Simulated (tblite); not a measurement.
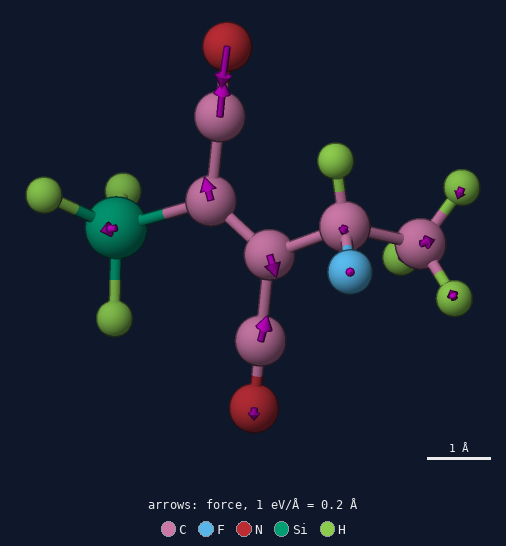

Starting geometry of C₆H₇FN₂Si with the computed forces as purple arrows. A ball-and-stick model, seen at a tilt.

All numbers below come from GFN2-xTB geometry optimisation, gas phase in tblite. 

Q: What follows when this structure is relaxed?

A: It isn't relaxed: the largest force vector, on an N atom, is 3.66 eV/Å. The final displacements have little in common with the starting forces (cosine between the two patterns 0.17). The largest moves after the best rigid fit, 0.90 Å, are those of H atoms. Largest moves by element: H 0.90 Å, N 0.32 Å, C 0.17 Å, Si 0.12 Å, F 0.05 Å. Some distances before and after: C–Si 1.847 → 1.911 Å, C–C 1.453 → 1.412 Å, C–C 1.315 → 1.348 Å, C–N 1.180 → 1.148 Å. Among the angles between lasting bonds that change: C–C–C 121.0° → 114.7°, C–C–C 119.9° → 123.9°, C–C–C 107.5° → 111.2°. Among other motions, groups turn about C–C by about 50°. After 92 geometry steps the energy has fallen by 10.4 kcal/mol. The run took 1.2 s on 1 thread of Arm Neoverse N1, on a shared host.
